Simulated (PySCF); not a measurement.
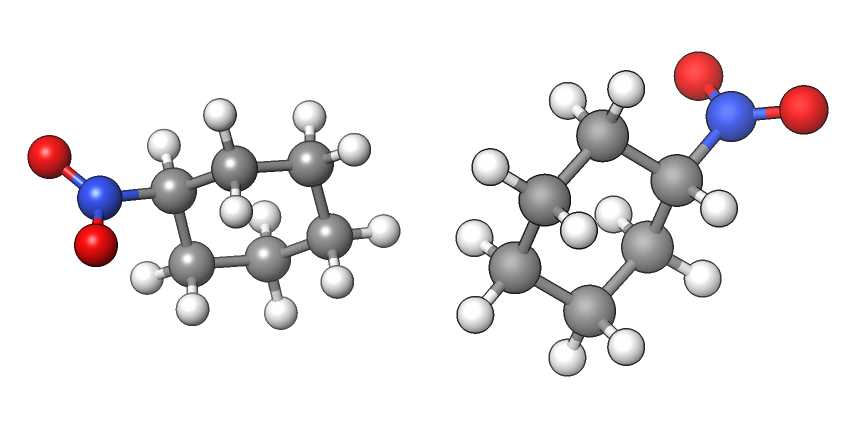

Both panels show the same species. Colours: oxygen red, nitrogen blue, carbon grey, hydrogen white.

The geometry was computed by an optimisation with PBE0-D3(BJ)/def2-SVP. No frequency run is at hand to confirm it as a minimum.

Which formula does it have?

C₆H₁₁NO₂, 20 atoms: 6 carbon, 11 hydrogen, 1 nitrogen and 2 oxygen.

Write the SMILES.

O=[N+]([O-])C1CCCCC1

Which point group does it belong to?

Cs.

The parts below concern this one geometry. Atoms keep their numbers from picture to picture.

### NMR shielding

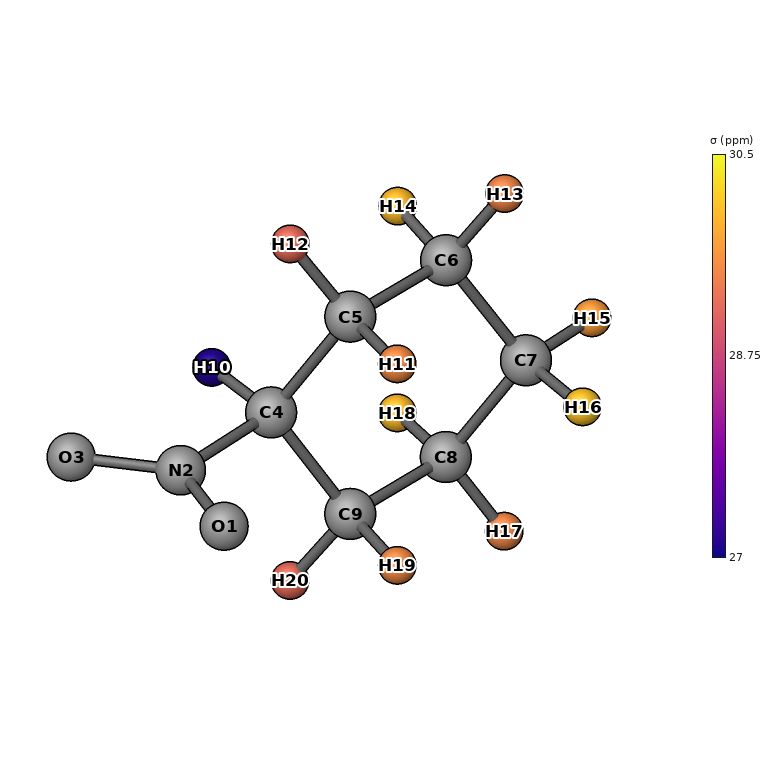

Atoms are coloured by their isotropic NMR shieldings (H only, the others grey). No frequency run is at hand to confirm it as a minimum. Level of theory: GIAO PBE0/pcSseg-1 NMR shielding, non-relativistic, IEF-PCM chloroform (PySCF 2.14.0).

List the isotropic NMR shieldings of the H atoms.

```csv
atom,σ (ppm)
H10,27.12
H11,29.53
H12,29.20
H13,29.49
H14,29.98
H15,29.70
H16,30.05
H17,29.49
H18,29.98
H19,29.54
H20,29.20
```

### Electronic properties

No frequency run is at hand to confirm it as a minimum. Properties computed with PBE0/pcSseg-1 in chloroform (IEF-PCM) (PySCF 2.14.0).

Give the HOMO energy (Kohn–Sham orbital) at this level.

−8.47 eV.

Estimate the dipole moment.

4.80 D.

Estimate the HOMO–LUMO gap.

6.75 eV.

### Bond orders

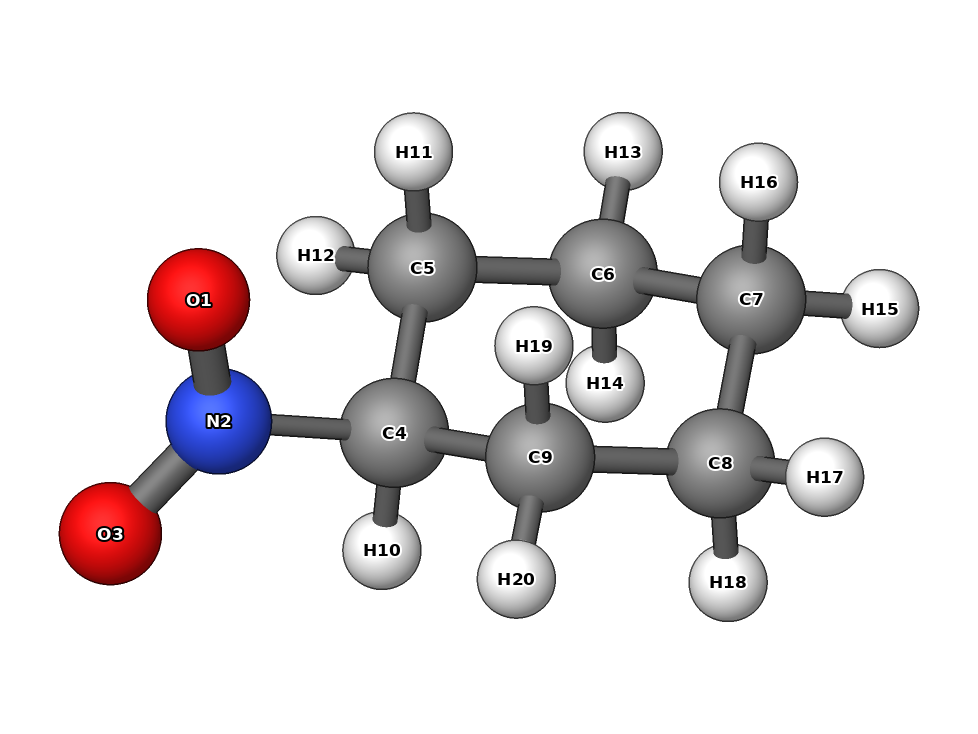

The thickness of each stick grows with its Mayer bond order. No frequency run is at hand to confirm it as a minimum. Method: PBE0/pcSseg-1 in benzene (IEF-PCM) (PySCF 2.14.0).

Which bond has the lowest Mayer bond order?

N2–C4, 0.76, at 1.502 Å.

List the Mayer bond orders of O1–N2, N2–O3, N2–C4, C4–C5, C4–H10, C6–C7, C7–H15, C7–H16, C5–C6, C6–H13, C6–H14, C5–H11, C5–H12 (one bond of each equivalent set).

| bond | Mayer order | length (Å) |
| --- | --- | --- |
| O1–N2 | 1.58 | 1.210 |
| N2–O3 | 1.59 | 1.209 |
| N2–C4 | 0.76 | 1.502 |
| C4–C5 | 0.98 | 1.523 |
| C4–H10 | 0.93 | 1.099 |
| C6–C7 | 1.03 | 1.525 |
| C7–H15 | 0.95 | 1.101 |
| C7–H16 | 0.94 | 1.105 |
| C5–C6 | 1.04 | 1.525 |
| C6–H13 | 0.95 | 1.101 |
| C6–H14 | 0.94 | 1.105 |
| C5–H11 | 0.93 | 1.102 |
| C5–H12 | 0.94 | 1.102 |

### Quadrupole coupling

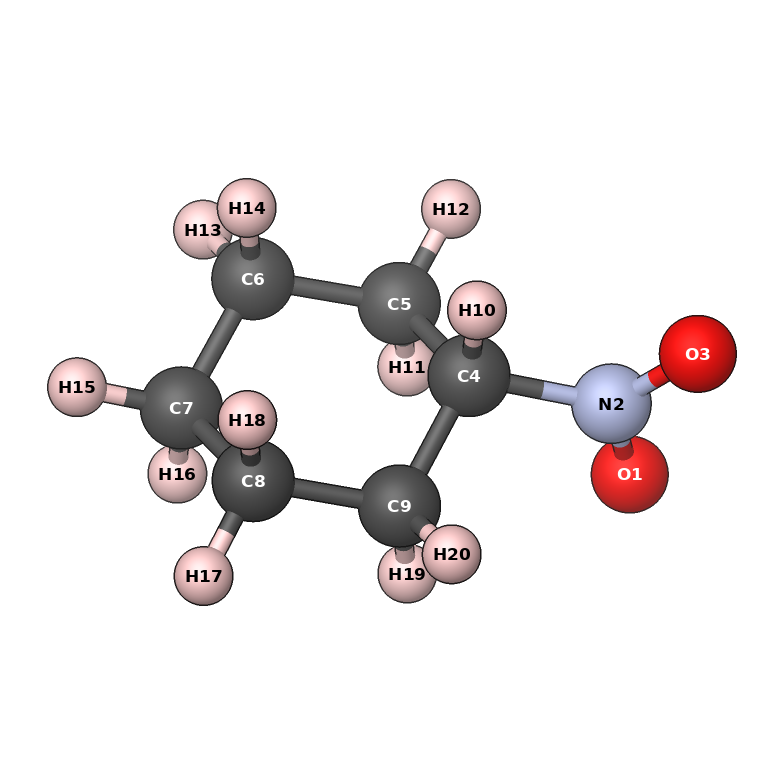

No frequency run is at hand to confirm it as a minimum. Electric field gradients from the ground-state density, PBE0/pcSseg-1 in benzene (IEF-PCM) (PySCF 2.14.0), non-relativistic apart from any core potentials.

Give the largest field-gradient component, the quadrupole coupling constant and the asymmetry for 17O at O1 (Q = −25.6 mb), 14N at N2 (Q = 20.44 mb), 17O at O3 (Q = −25.6 mb), 2H at H10 (Q = 2.86 mb), 2H at H11 (Q = 2.86 mb).

```tsv
atom	V_zz (a.u.)	e²qQ/h (MHz)	η
O1	−2.313	13.91	0.53
N2	−0.378	−1.81	0.53
O3	−2.403	14.46	0.47
H10	0.275	0.185	0.06
H11	0.280	0.188	0.02
```

Wall time of the runs with 20 atoms in the input: PBE0/pcSseg-1 NMR shielding (2 runs), 33 to 37 s each; PBE0-D3(BJ)/def2-SVP geometry optimisation, 1.9 min. They ran on one thread of Arm Neoverse V1. This isn't a like-for-like benchmark. The hosts were shared with other jobs.
